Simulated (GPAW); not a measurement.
**honeycomb PAs monolayer: work function by functional and basis**

Aim: the work function of both faces of honeycomb PAs monolayer, and its spread over functionals and bases. Where a layer proves gapped, the work function hangs on where the smearing puts the Fermi level, and the band edges take its place.

Program: GPAW 26.7.0. Level of theory: GPAW, PAW setups; layer in a repeated cell with vacuum, relaxation of atoms and in-plane cell, in the first sound run; inputs show where later runs differ. Results are calculated unless marked as measured.

### 1. Starting point

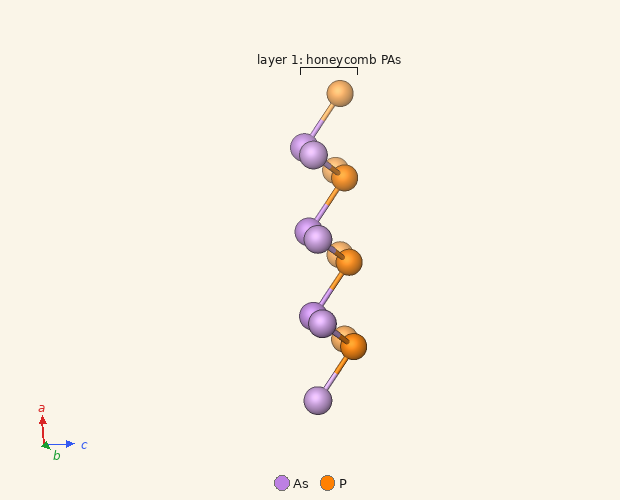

Start, viewed from the side, with the c axis across the page; arsenic purple, phosphorus orange. 3×1×1 cells are drawn. Some periodic images of atoms are drawn too.

The cell holds 2 atoms: 1 As and 1 P. Its edges and angles: a = 3.440 Å, b = 3.440 Å, c = 17.320 Å, α = 90.0°, β = 90.0°, γ = 120.0°. Vacuum lies along c.

As a file:

```
As P
1.0
     3.44000    0.00000    0.00000
    -1.72000    2.97913    0.00000
     0.00000    0.00000   17.32000
As P
1 1
Direct
  0.66667 0.33333 0.46189
  0.33333 0.66667 0.53811
```

### 2. Relaxing the atoms

Forces are removed first; all later runs use this geometry.

run.py reads:

```python
import json
import numpy as np
from ase import Atoms
from ase.filters import FrechetCellFilter
from ase.optimize import BFGS
from gpaw import GPAW, PW

slab = Atoms(
    ['As', 'P'],
    positions=[
        [1.72000, 0.99304, 8.00000],
        [-0.00000, 1.98608, 9.32000]],
    cell=[[3.44, 0.0, 0.0], [-1.72, 2.97913, 0.0], [0.0, 0.0, 17.32]],
    pbc=[True, True, True])

slab.calc = GPAW(mode=PW(600), xc='PBE', kpts={'size': (9, 9, 1), 'gamma': True},
                 occupations={'name': 'fermi-dirac', 'width': 0.05}, nbands='160%',
                 convergence={'density': 1e-05}, maxiter=200,
                 symmetry={'tolerance': 1e-3}, txt='slab.txt')
result = {}
# The in-plane cell is free; stress needs a cell that repeats along all three vectors
path = []
opt = BFGS(FrechetCellFilter(slab, mask=[1, 1, 0, 0, 0, 1]), maxstep=0.2)
opt.attach(lambda: path.append((slab.get_potential_energy(), slab.positions.tolist(), slab.get_forces().tolist())))
result['relaxed'] = bool(opt.run(fmax=0.02, steps=45))
result['path'] = path
result['cell'] = slab.cell.tolist()
print('in-plane lattice', slab.cell.cellpar().round(4)[[0, 1, 5]])
energy = slab.get_potential_energy()
fermi = slab.calc.get_fermi_level()
v = slab.calc.get_electrostatic_potential().mean((0, 1)) - fermi
n = slab.calc.get_pseudo_density().mean((0, 1))
L = slab.cell[2, 2]
z = np.arange(len(v)) * L / len(v)
low, high = slab.positions[:, 2].min(), slab.positions[:, 2].max()
below, above = np.interp([low - 5.8, high + 5.8], z, v)
slopes = [np.interp(x, z, np.gradient(v, z)) for x in (low - 5.8, high + 5.8)]
eps = np.array([[slab.calc.get_eigenvalues(k, s) for k in range(len(slab.calc.get_ibz_k_points()))]
                for s in range(slab.calc.get_number_of_spins())]) - fermi
top, bottom = eps[eps < 0].max(), eps[eps > 0].min()
dipole = slab.get_dipole_moment()[2]
print(f'energy {energy:.4f} eV, Fermi level {fermi:.4f} eV, dipole {dipole:.5f} e A')
print(f'potential 5.8 A off the faces, from the Fermi level: lower {below:.4f} eV, upper {above:.4f} eV')
print(f'slope of the potential there: lower {slopes[0]:.5f}, upper {slopes[1]:.5f} eV/A')
print(f'nearest levels on the mesh: {top:.4f} and {bottom:.4f} eV')
print('magnetic moment', round(slab.get_magnetic_moment(), 3))
result.update(energy=energy, fermi=fermi, dipole=dipole, below=below, above=above, slopes=slopes, edges=[top, bottom],
              z=z.tolist(), v=v.tolist(), n=n.tolist(), positions=slab.positions.tolist(),
              forces=slab.get_forces(apply_constraint=False).tolist(), moments=slab.get_magnetic_moments().tolist())
json.dump(result, open('result.json', 'w'))
```

The run is started by

```bash
> OMP_NUM_THREADS=1 OPENBLAS_NUM_THREADS=1 python run.py
```

Log:

```text
Step          Energy          fmax
BFGS:    0       -9.894842        0.144852
BFGS:    1       -9.895583        0.108375
BFGS:    2       -9.896277        0.044456
BFGS:    3       -9.896375        0.042308
BFGS:    4       -9.896506        0.012606
in-plane lattice [  3.4581   3.4581 120.    ]
energy -9.8965 eV, Fermi level -2.3192 eV, dipole -0.03647 e A
potential 5.8 A off the faces, from the Fermi level: lower 4.8204 eV, upper 4.9822 eV
slope of the potential there: lower -0.03679, upper -0.03679 eV/A
nearest levels on the mesh: -0.8973 and 0.9390 eV
magnetic moment 0.0
```

Run time: 33 s. Hardware: 1 thread of Intel Xeon at 2.60GHz (Ice Lake), shared host; peak memory 0.24 GiB.

Numbers from this step:

* dipole along the normal: -0.03647 e·Å
* levels nearest the Fermi level on the mesh: -0.8973, 0.9390 eV from the Fermi level

The electrostatic potential energy of an electron (without an applied field's), less the Fermi level, planar mean by z:

```tsv
z (Å)	electrostatic potential energy of an electron (without an applied field's), less the Fermi level, planar mean (eV)
0	4.90
2	4.83
4	4.75
6	4.49
8	-15.9
10	-0.811
12	5.07
14	5.02
16	4.95
```

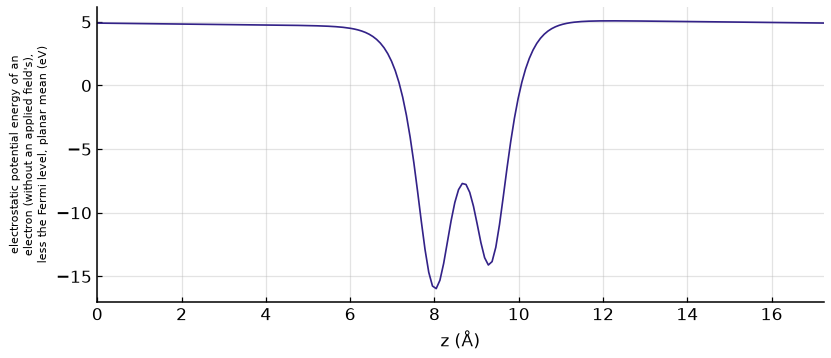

Electrostatic potential energy of an electron (without an applied field's), less the Fermi level, planar mean against z.

Pseudo valence density, planar mean against z:

```tsv
z (Å)	pseudo valence density, planar mean (e/Å³)
4	3.6e-5
5	5.1e-4
6	0.00772
7	0.115
8	0.183
9	0.369
10	0.197
11	0.0166
12	9.6e-4
13	6.2e-5
14	3.7e-6
```

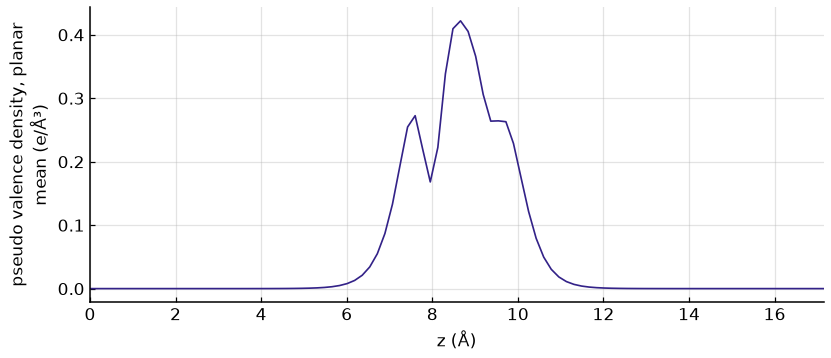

Pseudo valence density, planar mean against z.

The relaxation lowered the energy of the cell by 0.00166 eV (energies extrapolated to zero smearing; the optimiser's log prints free energies). The largest force left on a free atom is 0.013 eV/Å.

### 3. Plane waves, PBE

The work function is the vacuum plateau of the electrostatic potential less the Fermi level; a dipole layer lets the two faces have plateaus of their own.

This step: GPAW, PAW setups; slab in vacuum (GPAW 26.7.0).

Edit run.py of step 2 so:

```diff
@@ -3,4 +3,2 @@
 from ase import Atoms
-from ase.filters import FrechetCellFilter
-from ase.optimize import BFGS
 from gpaw import GPAW, PW
@@ -10,20 +8,13 @@
     positions=[
-        [1.72000, 0.99304, 8.00000],
-        [-0.00000, 1.98608, 9.32000]],
-    cell=[[3.44, 0.0, 0.0], [-1.72, 2.97913, 0.0], [0.0, 0.0, 17.32]],
-    pbc=[True, True, True])
+        [1.72905, 0.99826, 8.00000],
+        [-0.00000, 1.99653, 9.32325]],
+    cell=[[3.4581, 0.0, 0.0], [-1.72905, 2.9948, 0.0], [0.0, 0.0, 17.3232]],
+    pbc=[True, True, False])
 
-slab.calc = GPAW(mode=PW(600), xc='PBE', kpts={'size': (9, 9, 1), 'gamma': True},
+slab.calc = GPAW(mode=PW(400), xc='PBE', kpts={'size': (9, 9, 1), 'gamma': True},
                  occupations={'name': 'fermi-dirac', 'width': 0.05}, nbands='160%',
                  convergence={'density': 1e-05}, maxiter=200,
+                 poissonsolver={'dipolelayer': 'xy'},
                  symmetry={'tolerance': 1e-3}, txt='slab.txt')
 result = {}
-# The in-plane cell is free; stress needs a cell that repeats along all three vectors
-path = []
-opt = BFGS(FrechetCellFilter(slab, mask=[1, 1, 0, 0, 0, 1]), maxstep=0.2)
-opt.attach(lambda: path.append((slab.get_potential_energy(), slab.positions.tolist(), slab.get_forces().tolist())))
-result['relaxed'] = bool(opt.run(fmax=0.02, steps=45))
-result['path'] = path
-result['cell'] = slab.cell.tolist()
-print('in-plane lattice', slab.cell.cellpar().round(4)[[0, 1, 5]])
 energy = slab.get_potential_energy()
```

Log:

```text
energy -9.8941 eV, Fermi level -2.3177 eV, dipole -0.02833 e A
potential 5.8 A off the faces, from the Fermi level: lower 4.6524 eV, upper 5.1472 eV
slope of the potential there: lower -0.00001, upper -0.00000 eV/A
nearest levels on the mesh: -0.9006 and 0.9355 eV
magnetic moment 0.0
```

The job ended after 6.2 s (1 thread; peak memory 0.16 GiB).

Numbers from this step:

```yaml
dipole_along_the_normal: -0.02833 e·Å
levels_nearest_the_fermi_level_on_the_mesh: -0.9006, 0.9355 eV from the Fermi level
upper_work_function: 5.147 eV
lower_work_function: 4.652 eV
upper_ionisation_energy: 6.048 eV
```

Table of electrostatic potential energy of an electron (without an applied field's), less the Fermi level, planar mean by z:

```tsv
z (Å)	electrostatic potential energy of an electron (without an applied field's), less the Fermi level, planar mean (eV)
0	4.90
2	4.65
4	4.65
6	4.46
8	-15.9
10	-0.865
12	5.13
14	5.15
16	5.15
```

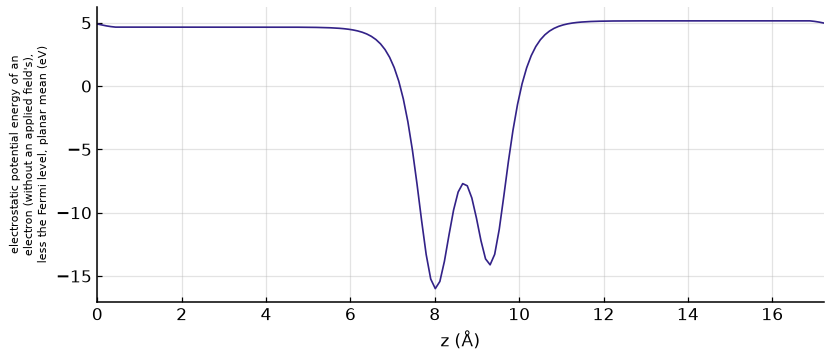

Electrostatic potential energy of an electron (without an applied field's), less the Fermi level, planar mean, plotted against z.

Table of pseudo valence density, planar mean by z:

```tsv
z (Å)	pseudo valence density, planar mean (e/Å³)
4	3.7e-5
5	5.2e-4
6	0.00797
7	0.115
8	0.175
9	0.366
10	0.199
11	0.0168
12	9.8e-4
13	5.7e-5
14	4.3e-6
```

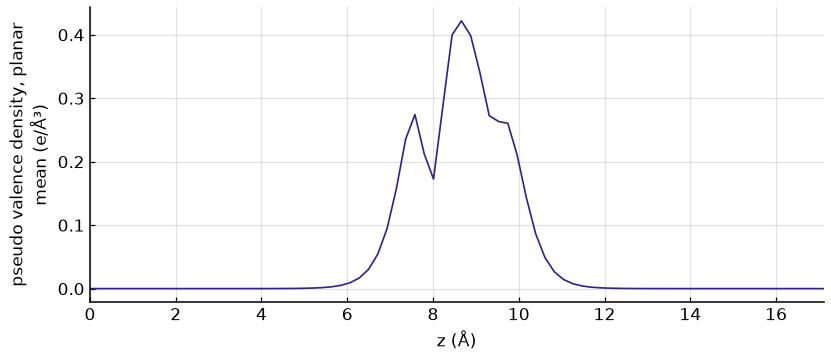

Pseudo valence density, planar mean, plotted against z.

The layer is gapped, so the Fermi level lies somewhere inside the gap, set by smearing and numerics, and these work functions are no property of the material; the band edges below the vacuum level are. The potential is flat to 9.0e-6 eV/Å where it is read, so the vacuum is wide enough.

### 4. Self-consistent run: xc = "revPBE"

The same geometry under revPBE, to see how far the functional moves the levels against the vacuum.

Edit run.py of step 3 so:

```diff
@@ -13,3 +13,3 @@
 
-slab.calc = GPAW(mode=PW(400), xc='PBE', kpts={'size': (9, 9, 1), 'gamma': True},
+slab.calc = GPAW(mode=PW(400), xc='revPBE', kpts={'size': (9, 9, 1), 'gamma': True},
                  occupations={'name': 'fermi-dirac', 'width': 0.05}, nbands='160%',
```

Log:

```text
energy -9.3958 eV, Fermi level -2.2166 eV, dipole -0.02923 e A
potential 5.8 A off the faces, from the Fermi level: lower 4.5376 eV, upper 5.0482 eV
slope of the potential there: lower -0.00001, upper -0.00000 eV/A
nearest levels on the mesh: -0.9246 and 0.9594 eV
magnetic moment 0.0
```

The job ended after 6.1 s (1 thread; peak memory 0.16 GiB).

This step gave:

```yaml
dipole_along_the_normal: -0.02923 e·Å
levels_nearest_the_fermi_level_on_the_mesh: -0.9246, 0.9594 eV from the Fermi level
upper_work_function: 5.048 eV
lower_work_function: 4.538 eV
upper_ionisation_energy: 5.973 eV
```

Electrostatic potential energy of an electron (without an applied field's), less the Fermi level, planar mean against z:

```tsv
z (Å)	electrostatic potential energy of an electron (without an applied field's), less the Fermi level, planar mean (eV)
0	4.79
1	4.54
2	4.54
3	4.54
4	4.54
5	4.52
6	4.35
7	1.65
8	-16.0
9	-10.7
10	-0.935
11	4.69
12	5.03
13	5.05
14	5.05
15	5.05
16	5.05
17	5.01
```

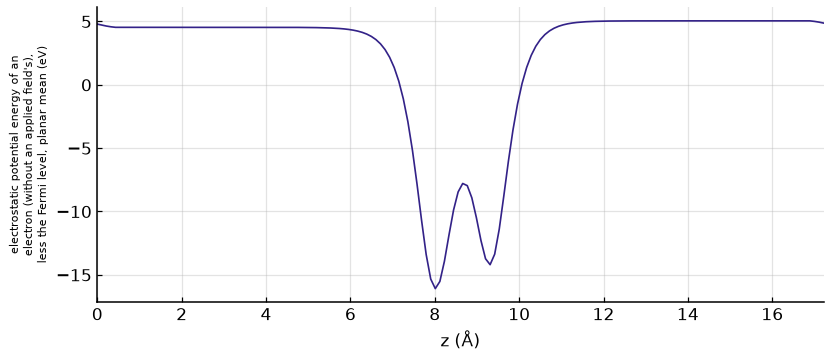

Electrostatic potential energy of an electron (without an applied field's), less the Fermi level, planar mean against z.

Pseudo valence density, planar mean against z:

```tsv
z (Å)	pseudo valence density, planar mean (e/Å³)
4	3.9e-5
6	0.00783
8	0.175
10	0.199
12	9.6e-4
14	4.6e-6
```

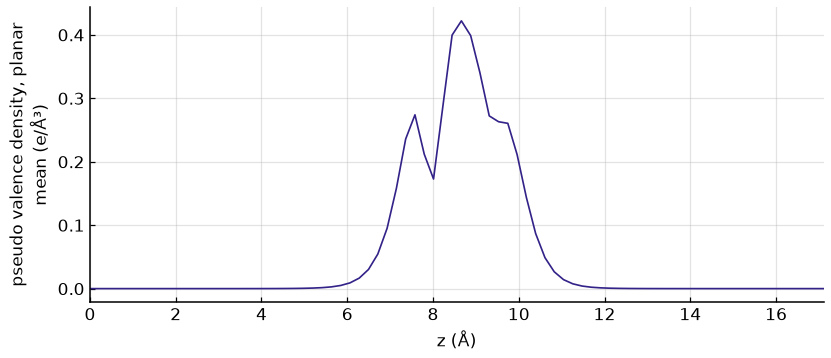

Pseudo valence density, planar mean, plotted against z.

Force by atom:

```tsv
atom	x (eV/Å)	y (eV/Å)	z (eV/Å)	size
As1	0.0000	0.0000	-0.0619	0.0619
P2	0.0000	0.0000	0.0619	0.0619
```

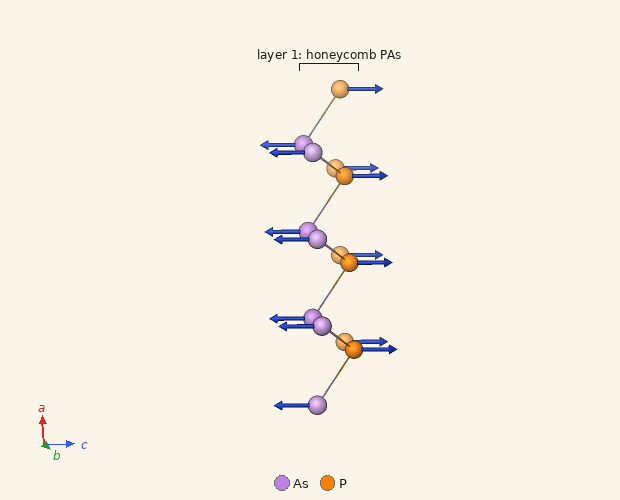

Force as arrows, the longest 0.0619 eV/Å. 3×1×1 cells are drawn. Some periodic images of atoms are drawn too.

The highest filled level lies 0.925 eV under the Fermi level, so the ionisation energy from the upper face is 5.048 + 0.925 = 5.973 eV, against 6.048 eV in the base run.

### 5. Self-consistent run: xc = "vdW-DF2"

The same geometry under vdW-DF2, to see how far the functional moves the levels against the vacuum (the van der Waals functionals take revPBE setups).

Edit run.py of step 4 so:

```diff
@@ -13,3 +13,3 @@
 
-slab.calc = GPAW(mode=PW(400), xc='revPBE', kpts={'size': (9, 9, 1), 'gamma': True},
+slab.calc = GPAW(mode=PW(400), xc='vdW-DF2', kpts={'size': (9, 9, 1), 'gamma': True},
                  occupations={'name': 'fermi-dirac', 'width': 0.05}, nbands='160%',
```

Log:

```text
energy -99.3818 eV, Fermi level -2.6036 eV, dipole -0.02882 e A
potential 5.8 A off the faces, from the Fermi level: lower 5.0082 eV, upper 5.5119 eV
slope of the potential there: lower -0.00040, upper 0.00021 eV/A
nearest levels on the mesh: -0.8767 and 0.8396 eV
magnetic moment 0.0
```

It took 13 s on 1 thread; peak memory 0.27 GiB.

This step gave:

```
dipole along the normal                    : -0.02882 e·Å
levels nearest the Fermi level on the mesh : -0.8767, 0.8396 eV from the Fermi level
upper work function                        : 5.512 eV
lower work function                        : 5.008 eV
upper ionisation energy                    : 6.389 eV
```

The electrostatic potential energy of an electron (without an applied field's), less the Fermi level, planar mean by z:

```tsv
z (Å)	electrostatic potential energy of an electron (without an applied field's), less the Fermi level, planar mean (eV)
0	5.26
1	5.01
2	5.01
3	5.01
4	5.00
5	4.98
6	4.76
7	1.85
8	-15.9
9	-10.6
10	-0.746
11	5.07
12	5.48
13	5.51
14	5.51
15	5.51
16	5.51
17	5.47
```

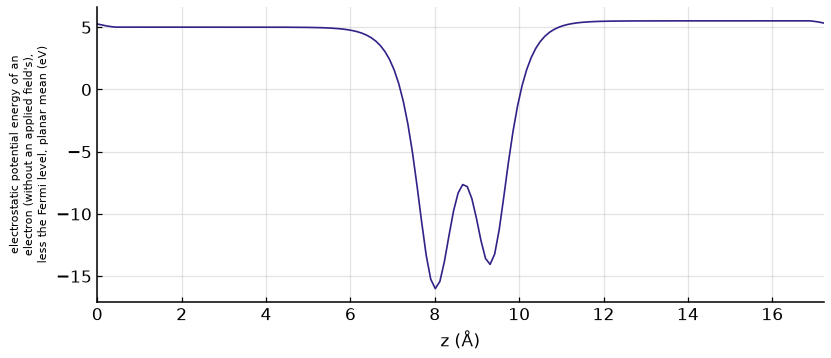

Electrostatic potential energy of an electron (without an applied field's), less the Fermi level, planar mean, plotted against z.

The highest filled level lies 0.877 eV under the Fermi level, so the ionisation energy from the upper face is 5.512 + 0.877 = 6.389 eV, against 6.048 eV in the base run.

### 6. OptPBE vdW: xc = "optPBE-vdW"

The same geometry under optPBE-vdW, to see how far the functional moves the levels against the vacuum (the van der Waals functionals take revPBE setups).

Edit run.py of step 5 so:

```diff
@@ -13,3 +13,3 @@
 
-slab.calc = GPAW(mode=PW(400), xc='vdW-DF2', kpts={'size': (9, 9, 1), 'gamma': True},
+slab.calc = GPAW(mode=PW(400), xc='optPBE-vdW', kpts={'size': (9, 9, 1), 'gamma': True},
                  occupations={'name': 'fermi-dirac', 'width': 0.05}, nbands='160%',
```

Log:

```text
energy -26.7937 eV, Fermi level -2.4602 eV, dipole -0.02808 e A
potential 5.8 A off the faces, from the Fermi level: lower 4.8396 eV, upper 5.3302 eV
slope of the potential there: lower -0.00002, upper 0.00000 eV/A
nearest levels on the mesh: -0.9264 and 0.9628 eV
magnetic moment 0.0
```

Elapsed: 13 s, on 1 thread; peak memory 0.27 GiB.

Numbers from this step:

| Property | Result |
| --- | --- |
| dipole along the normal | -0.02808 e·Å |
| levels nearest the Fermi level on the mesh | -0.9264, 0.9628 eV from the Fermi level |
| upper work function | 5.330 eV |
| lower work function | 4.840 eV |
| upper ionisation energy | 6.257 eV |

Electrostatic potential energy of an electron (without an applied field's), less the Fermi level, planar mean against z:

```tsv
z (Å)	electrostatic potential energy of an electron (without an applied field's), less the Fermi level, planar mean (eV)
0	5.08
2	4.84
4	4.84
6	4.62
8	-15.9
10	-0.829
12	5.30
14	5.33
16	5.33
```

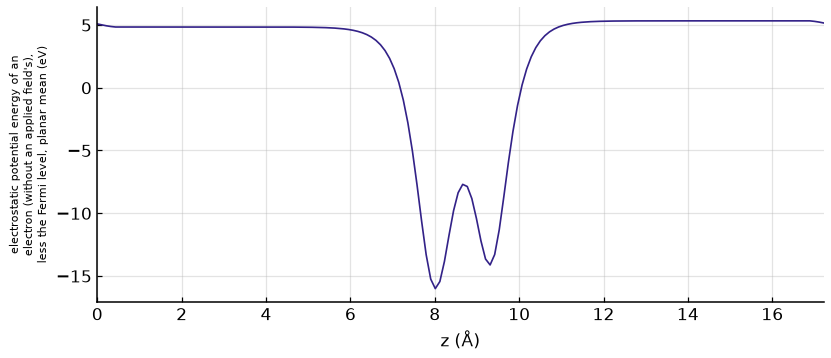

Electrostatic potential energy of an electron (without an applied field's), less the Fermi level, planar mean against z.

The highest filled level lies 0.926 eV under the Fermi level, so the ionisation energy from the upper face is 5.330 + 0.926 = 6.257 eV, against 6.048 eV in the base run.

(Continued in part 2 of 2.)

[Logs are printed without paths, hosts, clocks, repeated set-up lines and the standing remarks that a program may print on its own settings, such as how far it seeks lower states.]

[Hosts, paths, dates, database ids (printed as entryN), source tags and the programs' standing remarks are cut or masked in the printed files.]
